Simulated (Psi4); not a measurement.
## Single-point calculation of OF2

- system: OF2 (oxygen difluoride)
- method: FNO-QCISD(T)/6-31G*, RHF (Psi4 1.11)

The geometry comes from this level: GFN2-xTB.

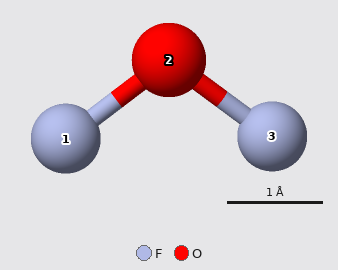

*The structure (ball-and-stick view, seen on its broad side; atoms are numbered from 1 in the order of the input).*

Bond lengths as drawn: F–O 1.37 Å.

## Results in brief

```csv
quantity,value
outcome,converged
total energy,−274.018556 hartree
SCF energy,−273.451885 hartree
MP2 energy,−273.994546 hartree
correlation energy,−0.566671 hartree
basis functions,45
T1 diagnostic,0.014
HOMO of the SCF reference,−15.24 eV
LUMO of the SCF reference,4.75 eV
hardware,"1 thread of INTEL XEON PLATINUM @ 2.30GHz (Emerald Rapids), 24 GiB of memory available, shared host"
wall time,2.9 s
peak memory,0.22 GiB
```

## Input (job.dat)
```
memory 1.6 GB

molecule molecule1 {
  0 1
  F      0.956190    -0.330530     0.490900
  O      0.000730     0.544900     0.060070
  F     -0.956920    -0.214370    -0.550970
  symmetry c1
  no_reorient
  no_com
}

set globals {
  reference rhf
  scf_type disk_df
  occ_tolerance 1e-06
}

energy_value, wavefunction = energy('fno-qcisd(t)/6-31G*', return_wfn=True)
print_variables()
```

Command:
```bash
psi4 -i job.dat -o job.out -n 1
```

## The program's output
```
Psi4 1.11 release

   => Loading Basis Set <=

    Name: 6-31G*
    Role: ORBITAL
    Keyword: BASIS

         ---------------------------------------------------------
                                   SCF
                              RHF Reference
                        1 Threads,   1525 MiB Core
         ---------------------------------------------------------

  ==> Geometry <==

    Molecular point group: c1
    Full point group: C1

    Geometry (in Angstrom), charge = 0, multiplicity = 1:

       Center              X                  Y                   Z               Mass
    ------------   -----------------  -----------------  -----------------  -----------------
         F            0.956190000000    -0.330530000000     0.490900000000    18.998403162730
         O            0.000730000000     0.544900000000     0.060070000000    15.994914619570
         F           -0.956920000000    -0.214370000000    -0.550970000000    18.998403162730

  Running in c1 symmetry.

  Rotational constants: A =      2.20027  B =      0.37290  C =      0.31886 [cm^-1]
  Rotational constants: A =  65962.46551  B =  11179.34969  C =   9559.24445 [MHz]
  Nuclear repulsion =   75.433387251189458

  Charge       = 0
  Multiplicity = 1
  Electrons    = 26
  Nalpha       = 13
  Nbeta        = 13

  ==> Algorithm <==

  SCF Algorithm Type is DISK_DF.
  DIIS enabled.
  MOM disabled.
  Fractional occupation disabled.
  Guess Type is SAD.
  Energy threshold   = 1.00e-08
  Density threshold  = 1.00e-08
  Integral threshold = 1.00e-12

  ==> Primary Basis <==

  Basis Set: 6-31G*
    Blend: 6-31G*
    Number of shells: 18
    Number of basis functions: 45
    Number of Cartesian functions: 45
    Spherical Harmonics?: false
    Max angular momentum: 2

   => Loading Basis Set <=

    Name: (6-31G* AUX)
    Role: JKFIT
    Keyword: DF_BASIS_SCF

  ==> Integral Setup <==

  ==> DiskDFJK: Density-Fitted J/K Matrices <==

    J tasked:                  Yes
    K tasked:                  Yes
    wK tasked:                  No
    Integrals threads:           1
    Memory [MiB]:             1144
    Algorithm:                Core
    Integral Cache:           NONE
    Schwarz Cutoff:          1E-12
    Fitting Condition:       1E-10

   => Auxiliary Basis Set <=

  Basis Set: (6-31G* AUX)
    Blend: CC-PVDZ-JKFIT
    Number of shells: 72
    Number of basis functions: 243
    Number of Cartesian functions: 243
    Spherical Harmonics?: false
    Max angular momentum: 3

  Minimum eigenvalue in the overlap matrix is 5.4926347757E-03.
  Reciprocal condition number of the overlap matrix is 1.1275431500E-03.
    Using symmetric orthogonalization.

  ==> Pre-Iterations <==

  SCF Guess: Superposition of Atomic Densities via on-the-fly atomic UHF (no occupation information).

   -------------------------
    Irrep   Nso     Nmo
   -------------------------
     A         45      45
   -------------------------
    Total      45      45
   -------------------------

  ==> Iterations <==

                           Total Energy        Delta E     RMS |[F,P]|

   @DF-RHF iter SAD:  -272.69045348347407   -2.72690e+02   0.00000e+00
   @DF-RHF iter   1:  -273.37733335447177   -6.86880e-01   9.44950e-03 ADIIS/DIIS
   @DF-RHF iter   2:  -273.42739778927711   -5.00644e-02   6.01300e-03 ADIIS/DIIS
   @DF-RHF iter   3:  -273.45016786793400   -2.27701e-02   1.32495e-03 ADIIS/DIIS
   @DF-RHF iter   4:  -273.45169117558362   -1.52331e-03   3.47212e-04 ADIIS/DIIS
   @DF-RHF iter   5:  -273.45186635324097   -1.75178e-04   9.28214e-05 DIIS
   @DF-RHF iter   6:  -273.45188250892738   -1.61557e-05   3.14210e-05 DIIS
   @DF-RHF iter   7:  -273.45188470435278   -2.19543e-06   6.05530e-06 DIIS
   @DF-RHF iter   8:  -273.45188478215061   -7.77978e-08   9.25847e-07 DIIS
   @DF-RHF iter   9:  -273.45188478435983   -2.20922e-09   3.00644e-07 DIIS
   @DF-RHF iter  10:  -273.45188478465309   -2.93255e-10   1.11219e-07 DIIS
   @DF-RHF iter  11:  -273.45188478467634   -2.32490e-11   4.40657e-08 DIIS
   @DF-RHF iter  12:  -273.45188478468037   -4.03588e-12   1.26661e-08 DIIS
   @DF-RHF iter  13:  -273.45188478468100   -6.25278e-13   3.02191e-09 DIIS
  Energy and wave function converged.

  ==> Post-Iterations <==

    Orbital Energies [Eh]
    ---------------------

    Doubly Occupied:

       1A    -26.403090     2A    -26.402966     3A    -20.821138
       4A     -1.773200     5A     -1.642481     6A     -1.267592
       7A     -0.824895     8A     -0.810677     9A     -0.806960
      10A     -0.719250    11A     -0.675177    12A     -0.642128
      13A     -0.560067

    Virtual:

      14A      0.174674    15A      0.228844    16A      0.917302
      17A      1.003314    18A      1.048179    19A      1.081883
      20A      1.326971    21A      1.340707    22A      1.423433
      23A      1.456750    24A      1.484953    25A      1.593679
      26A      1.690596    27A      1.721514    28A      1.759454
      29A      1.764563    30A      1.862429    31A      2.102033
      32A      2.118165    33A      2.120866    34A      2.153904
      35A      2.384430    36A      2.424836    37A      2.521813
      38A      2.759721    39A      2.780806    40A      3.014728
      41A      3.416911    42A      3.449771    43A      3.738475
      44A      4.259658    45A      4.278800

    Final Occupation by Irrep:
              A
    DOCC [    13 ]
    NA   [    13 ]
    NB   [    13 ]

  @DF-RHF Final Energy:  -273.45188478468100

   => Energetics <=

    Nuclear Repulsion Energy =             75.4333872511894583
    One-Electron Energy =                -531.0713031304866263
    Two-Electron Energy =                 182.1860310946161690
    Total Energy =                       -273.4518847846809990

Computation Completed

Properties will be evaluated at   0.000000,   0.000000,   0.000000 [a0]

Properties computed using the SCF density matrix

 Multipole Moments:

 ------------------------------------------------------------------------------------
     Multipole            Electronic (a.u.)      Nuclear  (a.u.)        Total (a.u.)
 ------------------------------------------------------------------------------------

 L = 1.  Multiply by 2.5417464519 to convert [e a0] to [Debye]
 Dipole X            :          0.0021100           -0.0013795            0.0007305
 Dipole Y            :          1.1253869           -1.0297118            0.0956751
 Dipole Z            :          0.1243952           -0.1135158            0.0108793
 Magnitude           :                                                    0.0962944

 ------------------------------------------------------------------------------------

	total time  =          0 seconds =       0.00 minutes
 MINTS: Wrapper to libmints.

   Calculation information:
      Number of threads:                 1
      Number of atoms:                   3
      Number of AO shells:              18
      Number of SO shells:              18
      Number of primitives:             45
      Number of atomic orbitals:        45
      Number of basis functions:        45

      Number of irreps:                  1
      Integral cutoff                 1.00e-12
      Number of functions per irrep: [  45 ]

 OEINTS: Overlap, kinetic, potential, dipole, and quadrupole integrals
         stored in file 35.

      Computing two-electron integrals...done
      Computed 514747 non-zero two-electron integrals.
        Stored in file 33.

        *******************************************************
        *                                                     *
        *               Frozen Natural Orbitals               *
        *                                                     *
        *******************************************************

        ==> Transform (OV|OV) integrals <==

	Presorting SO-basis two-electron integrals.
	Sorting File: SO Ints (nn|nn) nbuckets = 1
	Constructing frozen core operators
	Starting first half-transformation.
	Sorting half-transformed integrals.
	First half integral transformation complete.
	Starting second half-transformation.
	Two-electron integral transformation complete.

        ==> Build MP2 amplitudes, OPDM, and NOs <==

        OS MP2 correlation energy:            -0.395213405939
        SS MP2 correlation energy:            -0.147448040237
        MP2 correlation energy:               -0.542661446176
      * MP2 total energy:                   -273.994546230857

        Cutoff for significant NO occupancy: 1.000e-06

        No. virtuals per irrep (original):  [  32 ]
        No. virtuals per irrep (truncated): [  32 ]

        Retaining 32 of 32 virtual orbitals.

	total time  =          0 seconds =       0.00 minutes

        ==> Transform all two-electron integrals <==

	Presorting SO-basis two-electron integrals.
	Sorting File: SO Ints (nn|nn) nbuckets = 1
	Constructing frozen core operators
	Starting first half-transformation.
	Sorting half-transformed integrals.
	First half integral transformation complete.
	Starting second half-transformation.
	Two-electron integral transformation complete.

	total time  =          1 seconds =       0.02 minutes

        **********************************************************
        *                                                        *
        *                   CCSD Integral Sort                   *
        *                                                        *
        **********************************************************

        CC integral sort will use                     12.76 mb

        Number of (ab|cd) temporary files:                2
        Number of (ab|ci) temporary files:                3
        Starting temporary file number:                 270

        Initial sort........done.

        Sort (IJ|KL)........done.
        Sort (IJ|KA) 1/2....done.
        Sort (IJ|KA) 2/2....done.
        Sort (IA|JB)........done.
        Sort (IJ|AB)........done.
        Sort (IA|BC) 1/3....done.
        Sort (IA|BC) 2/3....done.
        Sort (IA|BC) 3/3....done.
        Sort (AB|CD) 1/2....done.
        Sort (AB|CD) 2/2....done.

	total time  =          0 seconds =       0.00 minutes

        *****************************************************
        *                                                   *
        *                       QCISD                       *
        *                                                   *
        *****************************************************

  ==> Input parameters <==

        Freeze core orbitals?                  no
        Use frozen natural orbitals?          yes
        r_convergence:                  1.000e-07
        e_convergence:                  1.000e-06
        Number of DIIS vectors:                 8
        Number of frozen core orbitals:         0
        Number of active occupied orbitals:    13
        Number of active virtual orbitals:     32
        Number of frozen virtual orbitals:      0

  ==> Memory <==

        available memory =                           1525.88 mb
        minimum memory requirements for QCISD =         3.99 mb
        (T) algorithm:                                  3.26 mb (low-memory)
        memory requirements for QCISD(T) =              3.26 mb

  ==> Define tiling <==

        v(ab,cd) diagrams will be evaluated in   1 blocks.
        v(ab,ci) diagrams will be evaluated in   1 blocks over ov2.
        v(ab,ci) diagrams will be evaluated in   1 blocks over ov.

  Allocate cpu memory (     7.24 mb).....done.
  Initialize cpu memory..................done.

  ==> MP4(SDQ) <==

        1st-order doubles amplitudes...............done.
        MP2 energy.................................done.
        MP3 energy.................................done.
        2nd-order singles and doubles amplitudes...done.
        MP4(SD)....................................done.
        MP4(Q).....................................done.

  Begin singles and doubles quadratic ci iterations

   Iter  DIIS          Energy       d(Energy)          |d(T)|     time
      0   0 1   -0.5495788911   -0.5495788911    0.0214407379        0
      1   1 1   -0.5497921731   -0.0002132820    0.0121605175        0
      2   2 1   -0.5515681391   -0.0017759661    0.0062271645        0
      3   3 1   -0.5527356042   -0.0011674651    0.0044796862        0
      4   4 1   -0.5525012177    0.0002343865    0.0013421055        0
      5   5 1   -0.5524890677    0.0000121500    0.0007517440        0
      6   6 1   -0.5525210407   -0.0000319729    0.0001674442        0
      7   7 1   -0.5525153524    0.0000056883    0.0000605662        0
      8   8 1   -0.5525159765   -0.0000006241    0.0000226553        0
      9   8 2   -0.5525162650   -0.0000002885    0.0000062275        0
     10   8 3   -0.5525160856    0.0000001794    0.0000022833        0
     11   8 4   -0.5525162706   -0.0000001850    0.0000010072        0
     12   8 5   -0.5525162239    0.0000000467    0.0000003133        0
     13   8 6   -0.5525162073    0.0000000165    0.0000001388        0
     14   8 7   -0.5525162033    0.0000000040    0.0000000634        0

  QCISD iterations converged!

        T1 diagnostic:                         0.013574989614
        D1 diagnostic:                         0.044185631382

        OS MP2 FNO correction:                 0.000000000000
        SS MP2 FNO correction:                -0.000000000000
        MP2 FNO correction:                   -0.000000000000

        OS MP2 correlation energy:            -0.395213405939
        SS MP2 correlation energy:            -0.147448040237
        MP2 correlation energy:               -0.542661446176
      * MP2 total energy:                   -273.994546230857

        OS MP2.5 correlation energy:          -0.402214462821
        SS MP2.5 correlation energy:          -0.138878719872
        MP2.5 correlation energy:             -0.541093182693
      * MP2.5 total energy:                 -273.992977967374

        OS MP3 correlation energy:            -0.409215519703
        SS MP3 correlation energy:            -0.130309399506
        MP3 correlation energy:               -0.539524919209
      * MP3 total energy:                   -273.991409703890

        OS MP4(SDQ) correlation energy:       -0.421802491888
        SS MP4(SDQ) correlation energy:       -0.123515092632
        MP4(SDQ) correlation energy:          -0.551783568544
      * MP4(SDQ) total energy:              -274.003668353225

        OS QCISD correlation energy:          -0.424385846692
        SS QCISD correlation energy:          -0.128130356637
        QCISD correlation energy:             -0.552516203329
      * QCISD total energy:                 -274.004400988010

  Total time for QCISD iterations:       0.38 s (user)
                                         0.16 s (system)
                                            0 s (total)

  Time per iteration:                    0.03 s (user)
                                         0.01 s (system)
                                         0.00 s (total)

	total time  =          0 seconds =       0.00 minutes

        ==> Resort (ov|vv) integrals for low-memory (T) computation <==

        *******************************************************
        *                                                     *
        *                     QCISD(T)                        *
        *                                                     *
        *******************************************************

        Using low-memory algorithm.

        num_threads:                      1
        available memory:        1525.88 mb
        memory requirements:        3.26 mb

        Number of abc combinations: 5984

        Computing (T) correction...

        % complete  total time
              10.0         0 s
              20.0         1 s
              30.0         1 s
              40.0         1 s
              50.0         1 s
              60.0         1 s
              70.0         1 s
              80.0         1 s
              90.0         1 s

        (T) energy                             -0.014154521854

        QCISD(T) correlation energy            -0.566670725183
      * QCISD(T) total energy                -274.018555509864

	total time  =          1 seconds =       0.02 minutes

  Variable Map:
  ----------------------------------------------------------------------------
  "CC D1 DIAGNOSTIC"                       =>       0.044185631382
  "CC T1 DIAGNOSTIC"                       =>       0.013574989614
  "CURRENT CORRELATION ENERGY"             =>      -0.566670725183
  "CURRENT ENERGY"                         =>    -274.018555509864
  "CURRENT REFERENCE ENERGY"               =>    -273.451884784681
  "DD SOLVATION ENERGY"                    =>       0.000000000000
  "HF KINETIC ENERGY"                      =>     272.681521473577
  "HF POTENTIAL ENERGY"                    =>    -546.133406258258
  "HF TOTAL ENERGY"                        =>    -273.451884784681
  "HF VIRIAL RATIO"                        =>       2.002825139404
  "MP2 CORRELATION ENERGY"                 =>      -0.542661446176
  "MP2 DOUBLES ENERGY"                     =>      -0.542661446176
  "MP2 OPPOSITE-SPIN CORRELATION ENERGY"   =>      -0.395213405939
  "MP2 SAME-SPIN CORRELATION ENERGY"       =>      -0.147448040237
  "MP2 SINGLES ENERGY"                     =>       0.000000000000
  "MP2 TOTAL ENERGY"                       =>    -273.994546230857
  "MP2.5 CORRELATION ENERGY"               =>      -0.541093182693
  "MP2.5 DOUBLES ENERGY"                   =>      -0.541093182693
  "MP2.5 OPPOSITE-SPIN CORRELATION ENERGY" =>      -0.402214462821
  "MP2.5 SAME-SPIN CORRELATION ENERGY"     =>      -0.138878719872
  "MP2.5 SINGLES ENERGY"                   =>       0.000000000000
  "MP2.5 TOTAL ENERGY"                     =>    -273.992977967374
  "MP3 CORRELATION ENERGY"                 =>      -0.539524919209
  "MP3 DOUBLES ENERGY"                     =>      -0.539524919209
  "MP3 OPPOSITE-SPIN CORRELATION ENERGY"   =>      -0.409215519703
  "MP3 SAME-SPIN CORRELATION ENERGY"       =>      -0.130309399506
  "MP3 SINGLES ENERGY"                     =>       0.000000000000
  "MP3 TOTAL ENERGY"                       =>    -273.991409703890
  "MP4(SDQ) CORRELATION ENERGY"            =>      -0.551783568544
  "MP4(SDQ) TOTAL ENERGY"                  =>    -274.003668353225
  "NUCLEAR REPULSION ENERGY"               =>      75.433387251189
  "ONE-ELECTRON ENERGY"                    =>    -531.071303130487
  "PCM POLARIZATION ENERGY"                =>       0.000000000000
  "PE ENERGY"                              =>       0.000000000000
  "QCISD CORRELATION ENERGY"               =>      -0.552516203329
  "QCISD OPPOSITE-SPIN CORRELATION ENERGY" =>      -0.424385846692
  "QCISD SAME-SPIN CORRELATION ENERGY"     =>      -0.128130356637
  "QCISD TOTAL ENERGY"                     =>    -274.004400988010
  "QCISD(T) CORRECTION ENERGY"             =>      -0.014154521854
  "QCISD(T) CORRELATION ENERGY"            =>      -0.566670725183
  "QCISD(T) TOTAL ENERGY"                  =>    -274.018555509864
  "SCF ITERATION ENERGY"                   =>    -273.451884784681
  "SCF ITERATIONS"                         =>      13.000000000000
  "SCF TOTAL ENERGY"                       =>    -273.451884784681
  "TWO-ELECTRON ENERGY"                    =>     182.186031094616

  Array Variable Map:
  ----------------------------------------------------------------------------
  "CURRENT DIPOLE"                         =>       0.000730536521 ... 0.010879308687 1 by 3
  "SCF DIPOLE"                             =>       0.000730536521 ... 0.010879308687 1 by 3
  "SCF TOTAL ENERGIES"                     =>    -272.690453483474 ... -273.451884784681 1 by 14

    Psi4 run time: 0:00:02.02
```

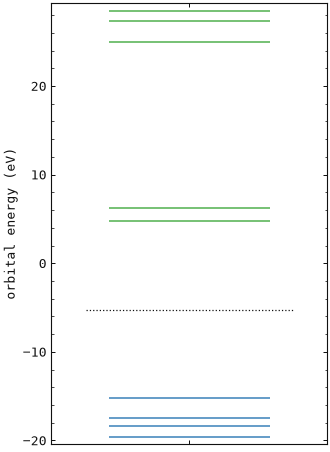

*Orbital energies near the frontier (SCF reference); the dotted line parts filled from empty levels, and levels within 0.02 eV of each other stand side by side.*

Highest filled −15.24 eV, lowest empty 4.75 eV, 19.99 eV apart.
